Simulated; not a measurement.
**Run report: SiH₂OF₄, molecular dynamics (part 1 of 3)**

System: SiH₂OF₄.
Method: RKS B3LYP-D4/6-31G*.

It belongs to a series of runs on one base structure; here: dynamics from the highest image of the converged band.

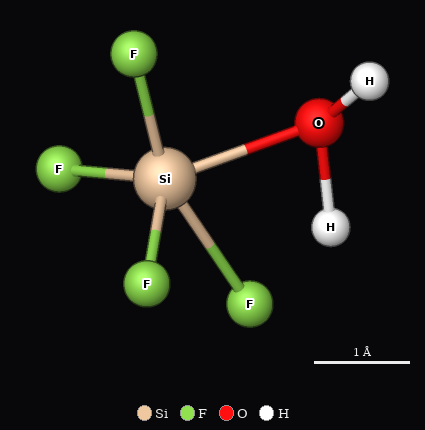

**Figure 1.** The input geometry (ball-and-stick view, seen at a tilt). Bond lengths as drawn: F–Si 1.59 to 1.89 Å, H–O 0.97 to 1.19 Å and O–Si 1.78 Å.

**Input file**
```yaml
crystal:
  periodic: [false, false, false]
  atoms:
    - { symbol: Si, position_ang: [-0.293424, 0.071272, -0.116581] }
    - { symbol: F, position_ang: [-0.174877, 0.714855, 1.66088] }
    - { symbol: F, position_ang: [1.06749, -0.715953, 0.151721] }
    - { symbol: F, position_ang: [-0.19657, 1.564859, -0.648574] }
    - { symbol: F, position_ang: [-0.77262, -0.704202, -1.447262] }
    - { symbol: O, position_ang: [-1.771222, -0.375365, 0.763976] }
    - { symbol: H, position_ang: [-2.129605, -1.270949, 0.659447] }
    - { symbol: H, position_ang: [-1.179971, 0.085783, 1.689792] }
basis:
  gaussian: { orbitals: "6-31G*" }
hamiltonian:
  xc: b3lyp
  dispersion: d4
md:
  timestep: 0.5
  n_steps: 200
  ensemble: nve
  temperature: 300.0
  initial_velocities: maxwell_boltzmann
  seed: 2273
```

Run on 2 threads of Arm Neoverse V2, 24 GiB of memory available, shared host.

Command:
```bash
dft run input.yaml --threads 2 --pin off --max-ram 3072MiB --backend cpu --events-out ev --progress --plain --runs-dir out
```

**What the program printed**
```
Engine: dft, aarch64-unknown-linux-gnu
Functional definition: B3LYP
  parameter a0 = 0.2
  parameter ax = 0.72
  parameter ac = 0.81
  exchange = (1 - a0 - ax)*slater_x + ax*b88_x + a0*exact_x
  correlation = (1 - ac)*vwn_rpa_c + ac*lyp_c
918 factors; integrals over basis functions are off by at most 4.1e-4 eV
mean field evaluation 1: about -20823.2966 eV, gradient 6.7e1 eV
mean field evaluation 2: about -20817.0981 eV, gradient 9.3e1 eV
mean field evaluation 4: about -20829.9108 eV, gradient 2.6e0 eV
mean field evaluation 8: about -20829.9427 eV, gradient 1.2e-1 eV
mean field -20829.94276512 eV, -765.4862775760 hartree, gradient 2.9e-5 eV, S^2 0.000000; 0 other end points of the search recorded, 0 dependent functions left out
the calculation of the forces begins
reference -20829.94297678 eV, -765.4862853543 hartree; 30, 30 occupied and 68, 68 virtual orbitals, 918 factors
md step     0: t =     0.00 fs  T =   300.0 K  F+E_penalty+E_count = -20830.17454024 eV  E_kin = 0.232668 eV  conserved = -20829.94187224 eV  (24 SCF iters)
these checks for a lower state are left out or cut short: starts, cluster_reference, orbital_swaps, neighbouring_geometries, increment
918 factors; integrals over basis functions are off by at most 4.0e-4 eV
mean field evaluation 16: about -20829.9166 eV, gradient 7.6e-1 eV
mean field -20829.94066891 eV, -765.4862005414 hartree, gradient 6.5e-5 eV, S^2 0.000000; 0 other end points of the search recorded, 0 dependent functions left out
the calculation of the forces begins
reference -20829.94088072 eV, -765.4862083254 hartree; 30, 30 occupied and 68, 68 virtual orbitals, 918 factors
md step     1: t =     0.50 fs  T =   297.3 K  F+E_penalty+E_count = -20830.17239304 eV  E_kin = 0.230547 eV  conserved = -20829.94184632 eV  (26 SCF iters)
[... from here on the SCF iterations and repeated set-up lines of each step are left out, up to the last step ...]
md step     2: t =     1.00 fs  T =   289.5 K  F+E_penalty+E_count = -20830.16632214 eV  E_kin = 0.224548 eV  conserved = -20829.94177436 eV  (27 SCF iters)
md step     3: t =     1.50 fs  T =   278.2 K  F+E_penalty+E_count = -20830.15746160 eV  E_kin = 0.215776 eV  conserved = -20829.94168560 eV  (26 SCF iters)
md step     4: t =     2.00 fs  T =   265.1 K  F+E_penalty+E_count = -20830.14721700 eV  E_kin = 0.205608 eV  conserved = -20829.94160930 eV  (26 SCF iters)
md step     5: t =     2.50 fs  T =   251.7 K  F+E_penalty+E_count = -20830.13680300 eV  E_kin = 0.195238 eV  conserved = -20829.94156527 eV  (26 SCF iters)
md step     6: t =     3.00 fs  T =   239.0 K  F+E_penalty+E_count = -20830.12692432 eV  E_kin = 0.185365 eV  conserved = -20829.94155903 eV  (27 SCF iters)
md step     7: t =     3.50 fs  T =   227.1 K  F+E_penalty+E_count = -20830.11768746 eV  E_kin = 0.176106 eV  conserved = -20829.94158111 eV  (26 SCF iters)
md step     8: t =     4.00 fs  T =   215.5 K  F+E_penalty+E_count = -20830.10875803 eV  E_kin = 0.167149 eV  conserved = -20829.94160930 eV  (27 SCF iters)
md step     9: t =     4.50 fs  T =   203.8 K  F+E_penalty+E_count = -20830.09971259 eV  E_kin = 0.158096 eV  conserved = -20829.94161684 eV  (27 SCF iters)
md step    10: t =     5.00 fs  T =   192.0 K  F+E_penalty+E_count = -20830.09045447 eV  E_kin = 0.148869 eV  conserved = -20829.94158519 eV  (27 SCF iters)
md step    11: t =     5.50 fs  T =   180.5 K  F+E_penalty+E_count = -20830.08149782 eV  E_kin = 0.139983 eV  conserved = -20829.94151490 eV  (26 SCF iters)
md step    12: t =     6.00 fs  T =   170.9 K  F+E_penalty+E_count = -20830.07394030 eV  E_kin = 0.132508 eV  conserved = -20829.94143202 eV  (26 SCF iters)
md step    13: t =     6.50 fs  T =   164.6 K  F+E_penalty+E_count = -20830.06906464 eV  E_kin = 0.127690 eV  conserved = -20829.94137467 eV  (27 SCF iters)
md step    14: t =     7.00 fs  T =   163.0 K  F+E_penalty+E_count = -20830.06775658 eV  E_kin = 0.126386 eV  conserved = -20829.94137052 eV  (27 SCF iters)
md step    15: t =     7.50 fs  T =   165.9 K  F+E_penalty+E_count = -20830.07008416 eV  E_kin = 0.128666 eV  conserved = -20829.94141850 eV  (27 SCF iters)
md step    16: t =     8.00 fs  T =   172.6 K  F+E_penalty+E_count = -20830.07531308 eV  E_kin = 0.133824 eV  conserved = -20829.94148956 eV  (26 SCF iters)
md step    17: t =     8.50 fs  T =   181.5 K  F+E_penalty+E_count = -20830.08234219 eV  E_kin = 0.140794 eV  conserved = -20829.94154781 eV  (27 SCF iters)
md step    18: t =     9.00 fs  T =   191.7 K  F+E_penalty+E_count = -20830.09025934 eV  E_kin = 0.148688 eV  conserved = -20829.94157116 eV  (25 SCF iters)
md step    19: t =     9.50 fs  T =   202.6 K  F+E_penalty+E_count = -20830.09868874 eV  E_kin = 0.157127 eV  conserved = -20829.94156166 eV  (27 SCF iters)
md step    20: t =    10.00 fs  T =   214.3 K  F+E_penalty+E_count = -20830.10777595 eV  E_kin = 0.166236 eV  conserved = -20829.94153946 eV  (27 SCF iters)
md step    21: t =    10.50 fs  T =   227.4 K  F+E_penalty+E_count = -20830.11788907 eV  E_kin = 0.176360 eV  conserved = -20829.94152950 eV  (27 SCF iters)
md step    22: t =    11.00 fs  T =   242.0 K  F+E_penalty+E_count = -20830.12923367 eV  E_kin = 0.187684 eV  conserved = -20829.94154927 eV  (27 SCF iters)
md step    23: t =    11.50 fs  T =   257.8 K  F+E_penalty+E_count = -20830.14157572 eV  E_kin = 0.199975 eV  conserved = -20829.94160089 eV  (26 SCF iters)
md step    24: t =    12.00 fs  T =   274.0 K  F+E_penalty+E_count = -20830.15419685 eV  E_kin = 0.212527 eV  conserved = -20829.94166977 eV  (27 SCF iters)
md step    25: t =    12.50 fs  T =   289.3 K  F+E_penalty+E_count = -20830.16611078 eV  E_kin = 0.224382 eV  conserved = -20829.94172883 eV  (26 SCF iters)
md step    26: t =    13.00 fs  T =   302.7 K  F+E_penalty+E_count = -20830.17647377 eV  E_kin = 0.234726 eV  conserved = -20829.94174825 eV  (26 SCF iters)
md step    27: t =    13.50 fs  T =   313.7 K  F+E_penalty+E_count = -20830.18502847 eV  E_kin = 0.243317 eV  conserved = -20829.94171156 eV  (26 SCF iters)
md step    28: t =    14.00 fs  T =   323.3 K  F+E_penalty+E_count = -20830.19235314 eV  E_kin = 0.250726 eV  conserved = -20829.94162697 eV  (26 SCF iters)
md step    29: t =    14.50 fs  T =   332.9 K  F+E_penalty+E_count = -20830.19973290 eV  E_kin = 0.258203 eV  conserved = -20829.94153036 eV  (26 SCF iters)
md step    30: t =    15.00 fs  T =   344.5 K  F+E_penalty+E_count = -20830.20862447 eV  E_kin = 0.267155 eV  conserved = -20829.94146977 eV  (26 SCF iters)
md step    31: t =    15.50 fs  T =   359.0 K  F+E_penalty+E_count = -20830.21993672 eV  E_kin = 0.278457 eV  conserved = -20829.94147961 eV  (27 SCF iters)
md step    32: t =    16.00 fs  T =   376.4 K  F+E_penalty+E_count = -20830.23351652 eV  E_kin = 0.291958 eV  conserved = -20829.94155859 eV  (26 SCF iters)
md step    33: t =    16.50 fs  T =   395.2 K  F+E_penalty+E_count = -20830.24817401 eV  E_kin = 0.306507 eV  conserved = -20829.94166681 eV  (26 SCF iters, 3 dispersion substeps)
md step    34: t =    17.00 fs  T =   413.3 K  F+E_penalty+E_count = -20830.26228566 eV  E_kin = 0.320539 eV  conserved = -20829.94174691 eV  (26 SCF iters, 3 dispersion substeps)
md step    35: t =    17.50 fs  T =   429.2 K  F+E_penalty+E_count = -20830.27465949 eV  E_kin = 0.332904 eV  conserved = -20829.94175573 eV  (26 SCF iters, 3 dispersion substeps)
md step    36: t =    18.00 fs  T =   442.9 K  F+E_penalty+E_count = -20830.28519488 eV  E_kin = 0.343510 eV  conserved = -20829.94168515 eV  (27 SCF iters, 3 dispersion substeps)
md step    37: t =    18.50 fs  T =   455.7 K  F+E_penalty+E_count = -20830.29501390 eV  E_kin = 0.353451 eV  conserved = -20829.94156285 eV  (26 SCF iters, 3 dispersion substeps)
md step    38: t =    19.00 fs  T =   470.1 K  F+E_penalty+E_count = -20830.30604116 eV  E_kin = 0.364604 eV  conserved = -20829.94143737 eV  (27 SCF iters, 3 dispersion substeps)
md step    39: t =    19.50 fs  T =   488.5 K  F+E_penalty+E_count = -20830.32025300 eV  E_kin = 0.378895 eV  conserved = -20829.94135758 eV  (26 SCF iters, 3 dispersion substeps)
md step    40: t =    20.00 fs  T =   512.6 K  F+E_penalty+E_count = -20830.33890451 eV  E_kin = 0.397547 eV  conserved = -20829.94135785 eV  (27 SCF iters, 3 dispersion substeps)
md step    41: t =    20.50 fs  T =   542.2 K  F+E_penalty+E_count = -20830.36199313 eV  E_kin = 0.420546 eV  conserved = -20829.94144677 eV  (26 SCF iters, 3 dispersion substeps)
md step    42: t =    21.00 fs  T =   575.8 K  F+E_penalty+E_count = -20830.38813572 eV  E_kin = 0.446534 eV  conserved = -20829.94160137 eV  (26 SCF iters, 3 dispersion substeps)
md step    43: t =    21.50 fs  T =   610.1 K  F+E_penalty+E_count = -20830.41494129 eV  E_kin = 0.473171 eV  conserved = -20829.94176994 eV  (26 SCF iters, 3 dispersion substeps)
md step    44: t =    22.00 fs  T =   642.1 K  F+E_penalty+E_count = -20830.43983709 eV  E_kin = 0.497953 eV  conserved = -20829.94188398 eV  (26 SCF iters, 3 dispersion substeps)
md step    45: t =    22.50 fs  T =   669.5 K  F+E_penalty+E_count = -20830.46113389 eV  E_kin = 0.519248 eV  conserved = -20829.94188569 eV  (26 SCF iters, 3 dispersion substeps)
md step    46: t =    23.00 fs  T =   692.6 K  F+E_penalty+E_count = -20830.47889539 eV  E_kin = 0.537132 eV  conserved = -20829.94176318 eV  (26 SCF iters, 3 dispersion substeps)
md step    47: t =    23.50 fs  T =   713.7 K  F+E_penalty+E_count = -20830.49507501 eV  E_kin = 0.553501 eV  conserved = -20829.94157408 eV  (26 SCF iters, 3 dispersion substeps)
md step    48: t =    24.00 fs  T =   736.5 K  F+E_penalty+E_count = -20830.51260683 eV  E_kin = 0.571181 eV  conserved = -20829.94142603 eV  (27 SCF iters, 3 dispersion substeps)
md step    49: t =    24.50 fs  T =   763.8 K  F+E_penalty+E_count = -20830.53376509 eV  E_kin = 0.592351 eV  conserved = -20829.94141435 eV  (27 SCF iters, 3 dispersion substeps)
md step    50: t =    25.00 fs  T =   795.8 K  F+E_penalty+E_count = -20830.55873212 eV  E_kin = 0.617174 eV  conserved = -20829.94155793 eV  (26 SCF iters, 3 dispersion substeps)
md step    51: t =    25.50 fs  T =   829.8 K  F+E_penalty+E_count = -20830.58532558 eV  E_kin = 0.643541 eV  conserved = -20829.94178468 eV  (25 SCF iters, 3 dispersion substeps)
md step    52: t =    26.00 fs  T =   861.4 K  F+E_penalty+E_count = -20830.61008203 eV  E_kin = 0.668100 eV  conserved = -20829.94198212 eV  (25 SCF iters, 3 dispersion substeps)
md step    53: t =    26.50 fs  T =   887.0 K  F+E_penalty+E_count = -20830.62996799 eV  E_kin = 0.687903 eV  conserved = -20829.94206546 eV  (25 SCF iters, 3 dispersion substeps)
md step    54: t =    27.00 fs  T =   904.7 K  F+E_penalty+E_count = -20830.64369567 eV  E_kin = 0.701679 eV  conserved = -20829.94201620 eV  (26 SCF iters, 3 dispersion substeps)
md step    55: t =    27.50 fs  T =   915.7 K  F+E_penalty+E_count = -20830.65204269 eV  E_kin = 0.710166 eV  conserved = -20829.94187697 eV  (26 SCF iters, 3 dispersion substeps)
md step    56: t =    28.00 fs  T =   922.6 K  F+E_penalty+E_count = -20830.65722540 eV  E_kin = 0.715508 eV  conserved = -20829.94171739 eV  (25 SCF iters, 3 dispersion substeps)
md step    57: t =    28.50 fs  T =   928.6 K  F+E_penalty+E_count = -20830.66179501 eV  E_kin = 0.720187 eV  conserved = -20829.94160850 eV  (25 SCF iters, 3 dispersion substeps)
md step    58: t =    29.00 fs  T =   936.0 K  F+E_penalty+E_count = -20830.66753518 eV  E_kin = 0.725941 eV  conserved = -20829.94159397 eV  (26 SCF iters, 3 dispersion substeps)
md step    59: t =    29.50 fs  T =   945.2 K  F+E_penalty+E_count = -20830.67474354 eV  E_kin = 0.733059 eV  conserved = -20829.94168484 eV  (26 SCF iters, 3 dispersion substeps)
md step    60: t =    30.00 fs  T =   954.4 K  F+E_penalty+E_count = -20830.68206254 eV  E_kin = 0.740210 eV  conserved = -20829.94185302 eV  (25 SCF iters, 3 dispersion substeps)
md step    61: t =    30.50 fs  T =   960.5 K  F+E_penalty+E_count = -20830.68692889 eV  E_kin = 0.744892 eV  conserved = -20829.94203687 eV  (24 SCF iters, 3 dispersion substeps)
md step    62: t =    31.00 fs  T =   959.8 K  F+E_penalty+E_count = -20830.68655889 eV  E_kin = 0.744404 eV  conserved = -20829.94215515 eV  (24 SCF iters, 3 dispersion substeps)
md step    63: t =    31.50 fs  T =   950.4 K  F+E_penalty+E_count = -20830.67921120 eV  E_kin = 0.737071 eV  conserved = -20829.94214020 eV  (24 SCF iters, 3 dispersion substeps)
md step    64: t =    32.00 fs  T =   932.5 K  F+E_penalty+E_count = -20830.66521635 eV  E_kin = 0.723239 eV  conserved = -20829.94197718 eV  (25 SCF iters, 3 dispersion substeps)
md step    65: t =    32.50 fs  T =   909.6 K  F+E_penalty+E_count = -20830.64715796 eV  E_kin = 0.705426 eV  conserved = -20829.94173147 eV  (24 SCF iters, 3 dispersion substeps)
md step    66: t =    33.00 fs  T =   886.2 K  F+E_penalty+E_count = -20830.62884563 eV  E_kin = 0.687320 eV  conserved = -20829.94152600 eV  (25 SCF iters, 3 dispersion substeps)
md step    67: t =    33.50 fs  T =   866.4 K  F+E_penalty+E_count = -20830.61345135 eV  E_kin = 0.671983 eV  conserved = -20829.94146822 eV  (24 SCF iters, 3 dispersion substeps)
md step    68: t =    34.00 fs  T =   851.4 K  F+E_penalty+E_count = -20830.60190407 eV  E_kin = 0.660327 eV  conserved = -20829.94157665 eV  (24 SCF iters, 3 dispersion substeps)
md step    69: t =    34.50 fs  T =   839.2 K  F+E_penalty+E_count = -20830.59262495 eV  E_kin = 0.650857 eV  conserved = -20829.94176812 eV  (24 SCF iters, 3 dispersion substeps)
md step    70: t =    35.00 fs  T =   826.3 K  F+E_penalty+E_count = -20830.58277626 eV  E_kin = 0.640858 eV  conserved = -20829.94191829 eV  (24 SCF iters, 3 dispersion substeps)
md step    71: t =    35.50 fs  T =   810.0 K  F+E_penalty+E_count = -20830.57014339 eV  E_kin = 0.628203 eV  conserved = -20829.94194000 eV  (25 SCF iters, 3 dispersion substeps)
md step    72: t =    36.00 fs  T =   790.0 K  F+E_penalty+E_count = -20830.55448388 eV  E_kin = 0.612662 eV  conserved = -20829.94182179 eV  (25 SCF iters, 3 dispersion substeps)
md step    73: t =    36.50 fs  T =   768.6 K  F+E_penalty+E_count = -20830.53772844 eV  E_kin = 0.596111 eV  conserved = -20829.94161723 eV  (25 SCF iters, 3 dispersion substeps)
md step    74: t =    37.00 fs  T =   750.1 K  F+E_penalty+E_count = -20830.52316666 eV  E_kin = 0.581758 eV  conserved = -20829.94140832 eV  (25 SCF iters, 3 dispersion substeps)
md step    75: t =    37.50 fs  T =   738.7 K  F+E_penalty+E_count = -20830.51416365 eV  E_kin = 0.572895 eV  conserved = -20829.94126906 eV  (26 SCF iters, 3 dispersion substeps)
md step    76: t =    38.00 fs  T =   737.2 K  F+E_penalty+E_count = -20830.51296605 eV  E_kin = 0.571720 eV  conserved = -20829.94124575 eV  (25 SCF iters, 3 dispersion substeps)
md step    77: t =    38.50 fs  T =   746.0 K  F+E_penalty+E_count = -20830.51995196 eV  E_kin = 0.578606 eV  conserved = -20829.94134571 eV  (24 SCF iters, 3 dispersion substeps)
md step    78: t =    39.00 fs  T =   763.3 K  F+E_penalty+E_count = -20830.53350198 eV  E_kin = 0.591965 eV  conserved = -20829.94153725 eV  (24 SCF iters, 3 dispersion substeps)
md step    79: t =    39.50 fs  T =   784.9 K  F+E_penalty+E_count = -20830.55051481 eV  E_kin = 0.608761 eV  conserved = -20829.94175340 eV  (24 SCF iters, 3 dispersion substeps)
md step    80: t =    40.00 fs  T =   806.6 K  F+E_penalty+E_count = -20830.56747086 eV  E_kin = 0.625561 eV  conserved = -20829.94191035 eV  (25 SCF iters, 3 dispersion substeps)
md step    81: t =    40.50 fs  T =   825.0 K  F+E_penalty+E_count = -20830.58174373 eV  E_kin = 0.639803 eV  conserved = -20829.94194117 eV  (24 SCF iters, 3 dispersion substeps)
md step    82: t =    41.00 fs  T =   839.1 K  F+E_penalty+E_count = -20830.59263326 eV  E_kin = 0.650798 eV  conserved = -20829.94183522 eV  (24 SCF iters, 3 dispersion substeps)
md step    83: t =    41.50 fs  T =   850.8 K  F+E_penalty+E_count = -20830.60151545 eV  E_kin = 0.659855 eV  conserved = -20829.94166085 eV  (25 SCF iters, 3 dispersion substeps)
md step    84: t =    42.00 fs  T =   863.0 K  F+E_penalty+E_count = -20830.61081407 eV  E_kin = 0.669277 eV  conserved = -20829.94153707 eV  (24 SCF iters, 3 dispersion substeps)
md step    85: t =    42.50 fs  T =   877.7 K  F+E_penalty+E_count = -20830.62223801 eV  E_kin = 0.680679 eV  conserved = -20829.94155914 eV  (24 SCF iters, 3 dispersion substeps)
md step    86: t =    43.00 fs  T =   894.4 K  F+E_penalty+E_count = -20830.63538115 eV  E_kin = 0.693650 eV  conserved = -20829.94173134 eV  (24 SCF iters, 3 dispersion substeps)
md step    87: t =    43.50 fs  T =   909.9 K  F+E_penalty+E_count = -20830.64766785 eV  E_kin = 0.705705 eV  conserved = -20829.94196329 eV  (25 SCF iters, 3 dispersion substeps)
md step    88: t =    44.00 fs  T =   920.1 K  F+E_penalty+E_count = -20830.65569266 eV  E_kin = 0.713560 eV  conserved = -20829.94213264 eV  (24 SCF iters, 3 dispersion substeps)
md step    89: t =    44.50 fs  T =   921.8 K  F+E_penalty+E_count = -20830.65703782 eV  E_kin = 0.714877 eV  conserved = -20829.94216065 eV  (24 SCF iters, 3 dispersion substeps)
```

Cost: the B3LYP-D4/6-31G* dynamics run behind this (8 atoms in its input) took 6.3 min of wall time on 2 threads of Arm Neoverse V2. The machine was shared with other jobs. The program was a development build.
